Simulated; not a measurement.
**Single-point calculation of SiN**

The run: single-point calculation of SiN (Fm-3m, 2 atoms in the cell). Method and program: DFT PBE, scalar-relativistic, plane waves, PAW, no spin polarisation.

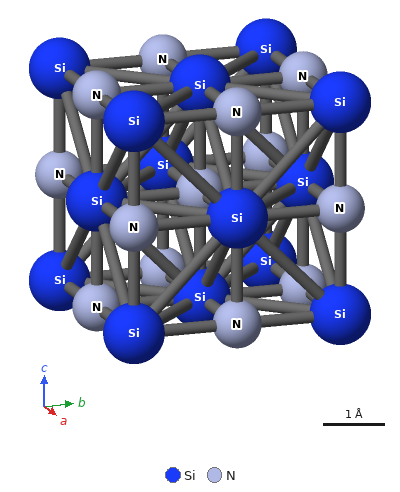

The structure (ball-and-stick view of the cell 4 times as large as that of the calculation, set on its symmetry axes, seen slightly off an axis).

Key numbers:

| quantity | value |
| --- | --- |
| outcome | converged |
| space group (tolerance 0.01 Å) | Fm-3m (225) |
| electrons treated | 9 |
| free energy | −1015.5535 eV |
| Fermi energy | 25.130 eV |
| gap on the k-point mesh | none (metallic) |
| pressure | 203.40 GPa |
| largest force (length of the vector) | under 0.001 eV/Å |
| hardware | 2 threads of Arm Neoverse V2, 128 GiB of memory available, shared host |
| peak memory | 0.23 GiB |

Remarks:

The cell holds an odd number of electrons but the run has no spin polarisation, so it comes out as a metal. The cell is under a pressure of 203 GPa at this level, so it is not at its equilibrium volume.

The input:
```yaml
crystal:
  lattice:
    - [0.0, 1.8088130244, 1.8088130244]
    - [1.8088130244, 0.0, 1.8088130244]
    - [1.8088130244, 1.8088130244, 0.0]
  atoms:
    - { symbol: Si, position: [0.0, 0.0, 0.0] }
    - { symbol: "N", position: [0.5, 0.5, 0.5] }
basis:
  ecutwfc: 420
kpoints:
  mp_grid: { grid: [8, 8, 8] }
hamiltonian:
  xc: pbe
scf:
  occupations: { method: gaussian, width: 0.1 }
output:
  forces: true
  stress: true
  eigenvalues: true
```

Run as:
```bash
dft run input.yaml --threads 2 --pin off --max-ram 7168MiB --backend cpu --events-out ev --progress --plain --runs-dir out
```

What the program printed:
```
Engine: dft, aarch64-unknown-linux-gnu
Pseudopotentials: kind: paw
Pseudopotential: Si, paw, valence charge 4, recommended cutoff 420 eV (normal), Si.paw
Pseudopotential: N, paw, valence charge 5, recommended cutoff 420 eV (normal), N.paw
Functional definition: PBE
  parameter kappa = 0.804
  parameter beta = 0.06672455060314922
  exchange = pbe_x(kappa = kappa, mu = beta*pi^2/3)
  correlation = pbe_c(beta = beta)
Crystal: 2 atoms, lattice volume = 11.836 Å³
Basis set: ecut = 420 eV, 259 PW (Γ), exchange–correlation on 36×36×36 points (8 copies of the dense FFT grid, shifted against one another)
Bands: 9, of which v1, the nominal top of the filled ones, is band 5 counted from 1 (4 counted from 0)
Symmetry: 48 space group operations
Space group: Fm-3m (ITA 225), of the structure as read, at distance tolerance 2.3e-5 Å
k-points: 29 of 512
Non-local potential: Si, projectors of the file, l = 0: 2, l = 1: 2, l = 2: 2
Non-local potential: N, projectors of the file, l = 0: 2, l = 1: 2, l = 2: 1
PAW form: soft (Blöchl's): semilocal exchange-correlation on the pseudo side does not see the compensation charge
PAW one-centre angular grid: Si, 110 points (default); XC on 64 Gauss nodes
PAW one-centre angular grid: N, 110 points (default); XC on 64 Gauss nodes
Initial density: superposition of atomic densities (neutral atoms: chi_scale 0, normalization atom), corrected by the library's trained network
Initial wavefunctions: pseudopotential atomic-orbital guess
Functional: x = pbe(κ = 0.804, μ = 0.2195149727645171), c = pbe(β = 0.06672455060314922)
SCF iter   1: F=—  HF=-1015.560588 eV  |F-HF|=—  |Δ(HF+E_count)|=         —  Δρ=1.31e-2  dr2=1.86e-2  ethr=1.77e-3  ⟨swp⟩=5.4  Hψ=1846  notcnv=0
preconditioner: auto → none  [insulator: Δε(μ)=0.427 eV  Ē_g=20.751 eV  σ=0.100 eV  W_gap=0.51  n_scr=0 (ndim 8)  ℏωp=32.4 eV  f_vac=0.000  D(μ)=0.30/eV (n_scr^D=0)  ε∞_Penn≈3.4]
SCF iter   2: F=—  HF=-1015.553572 eV  |F-HF|=—  |Δ(HF+E_count)|=   7.02e-3  Δρ=6.01e-3  dr2=1.81e-3  ethr=2.07e-4  ⟨swp⟩=2.5  Hψ=648  notcnv=0  defer=15
SCF iter   3: F=—  HF=-1015.553389 eV  |F-HF|=—  |Δ(HF+E_count)|=   1.83e-4  Δρ=2.00e-3  dr2=1.79e-4  ethr=2.02e-5  ⟨swp⟩=2.2  Hψ=371  notcnv=0  defer=15
SCF iter   4: F=—  HF=-1015.553486 eV  |F-HF|=—  |Δ(HF+E_count)|=   9.69e-5  Δρ=2.16e-4  dr2=3.12e-6  ethr=1.99e-6  ⟨swp⟩=2.2  Hψ=374  notcnv=0  defer=15
SCF iter   5: F=—  HF=-1015.553489 eV  |F-HF|=—  |Δ(HF+E_count)|=   3.07e-6  Δρ=1.06e-5  dr2=4.15e-9  ethr=3.47e-8  ⟨swp⟩=1.5  Hψ=293  notcnv=0  defer=15
SCF iter   6: F=-1015.553489 eV  HF=-1015.553489 eV  |F-HF|=5.14e-11  |Δ(HF+E_count)|=   2.77e-9  Δρ=1.82e-6  dr2=1.42e-10  ethr=4.61e-11  ⟨swp⟩=4.0  Hψ=1161  notcnv=0
SCF 1 converged in 6 iterations: F = -1015.553489 eV  dr2 = 1.42e-10
  greatest PAW one-centre occupation: 0.809 electrons in one spin orbital (limit 2), on the N atom at site 1 (counted from 0), in its partial waves of l = 0
SCF converged after 6 iterations
Free energy (F): -1015.553489 eV
Harris-Foulkes:  -1015.553489 eV  (|F-HF|=5.14e-11)
Internal energy: -1015.551889 eV  (E = F + TS)
E sigma→0 (E₀):  -1015.552689 eV
Entropy (-TS):   -0.001600 eV (-0.800 meV/atom)
Fermi energy:    25.130195 eV
--- Per-component energies (eV) ---
  E_band       = 96.784585
  E_kinetic    = 203.627075
  E_local      = -110.796809  (includes V_loc(G=0)·N_el)
  E_nonlocal   = 74.952664
  E_hartree    = 44.280904
  E_xc         = -125.398542
  E_vxc        = -136.569101  (∫ρ·V_xc dr)
  E_paw        = -641.347850  (= ΣΔE_a)
  E_vpaw       = -22.991054  (= ΣTr[D̂ρ^β])
  E_aug_tail   = 0.000113  (compensation charges beyond the density's cutoff)
  E_ewald      = -460.869444
  E_smearing   = -0.001600  (= −TS)
  E_closure    = 0.000000  (closes the sum)
  Σ components = -1015.553489   (vs F -1015.553489, Δ=0.00e0)
--- Forces (eV/Å), atoms counted from 1 ---
  atom   1  Si    -0.00000000     0.00000000    -0.00000000
  atom   2  N      0.00000000    -0.00000000     0.00000000
  max |Σ_I F_I| component: 7.10e-30 eV/Å
--- Stress (GPa, compression-positive) ---
      203.403836      -0.000000       0.000000
       -0.000000     203.403836      -0.000000
       -0.000000       0.000000     203.403836
  P = ⅓ Tr σ = 203.4038 GPa (2034.038 kbar)
--- Band table (eV; the first three rows and the last of 29) ---
  k-point 0: bands = ["-4.3357", "17.2489", "17.2489", "17.2489", "27.0525", "30.1810", "30.1810", "30.1810", "36.8052"]
  k-point 1: bands = ["-3.8943", "15.3689", "16.9652", "16.9652", "27.4479", "29.5541", "30.7724", "30.7724", "34.2709"]
  k-point 2: bands = ["-2.6058", "11.5269", "16.3689", "16.3689", "26.2906", "30.1579", "30.1579", "31.4797", "35.0227"]
  k-point 28: bands = ["2.9652", "8.9213", "8.9213", "11.2944", "26.1127", "29.9161", "29.9161", "30.9531", "39.7592"]
```
